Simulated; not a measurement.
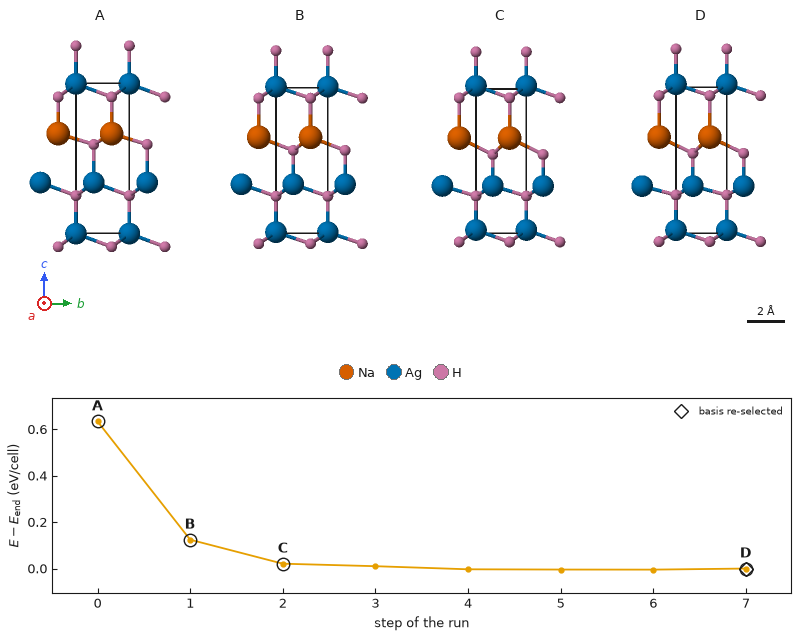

Frames of a relaxation of a crystal of NaAg$_{2}$H$_{3}$ (built on the MnCd2Te3-156 type type), marked on the history of the run. A ball-and-stick model of the cell of the calculation, seen along the a axis.

Theory: DFT, PBEsol, plane waves, PAW. Settings: plane-wave cutoff 420 eV; k-point mesh 9 × 9 × 4; occupations fermi dirac; smearing width 0.03 eV; no spin polarisation; cell and atoms relaxed; force threshold 0.01 eV/Å; at most 120 steps.

Question: Describe the path.

Answer: The largest move relative to the cell is that of an H atom, 0.36 Å along −c. By element the largest moves are H 0.36 Å, Ag 0.19 Å, Na 0.05 Å. Cell: a = b 3.398 → 3.231 Å (−4.9 %), c 8.257 → 8.046 Å (−2.6 %). Volume −11.9 %. Some distances before and after: Ag–H 2.101 → 1.807 Å, H–Na 2.022 → 2.281 Å, Na–Na 3.398 → 3.231 Å, Ag–H 2.090 → 1.929 Å. Among the angles between lasting bonds that change: Na–H–Na 111.9° → 102.6°, H–Na–H 111.9° → 102.6°, Na–H–Ag 106.9° → 115.7°. The space group stays P3m1 (No. 156). Over 6 accepted moves (7 points after the start) the energy falls by 0.634 eV per cell of the calculation. The largest force component goes from 1.1 to 0.0022 eV/Å. Pressure: −6.21 GPa at the start and −0.03 GPa at the end. At 1 point the geometry stayed and the basis and grid were re-selected for the new cell (energy shift of 4.6 meV per cell of the calculation at most each time). The run took 23 s on 2 threads of AMD EPYC 7R13 Processor (Zen 3), with other jobs on the host, peak memory 0.59 GiB. Energy changes below include the shifts from bases selected anew. From step 0 to 1: an H atom moves most (0.19 Å), volume −8.4 %, energy −0.509 eV per cell of the calculation. From step 1 to 2: an H atom moves most (0.18 Å), volume −6.5 %, energy −0.103 eV per cell of the calculation. From step 2 to 7: an Ag atom moves most (0.04 Å), volume +2.9 %, energy −20.9 meV per cell of the calculation.

```tsv
step	E − E(0), meV/atom	largest force component, eV/Å	pressure, GPa	volume, Å³/atom	note
0	0.00	1.0585	-6.21	13.759	
1	-84.90	0.5484	-2.94	12.599	
2	-102.13	0.3874	2.01	11.780	
3	-103.93	0.1816	-0.22	12.121	
4	-106.16	0.0330	-0.30	12.181	
5	-106.34	0.0250	0.00	12.123	
6	-106.39	0.0020	-0.01	12.125	
7	-105.62	0.0022	-0.03	12.125	same geometry, new basis
```
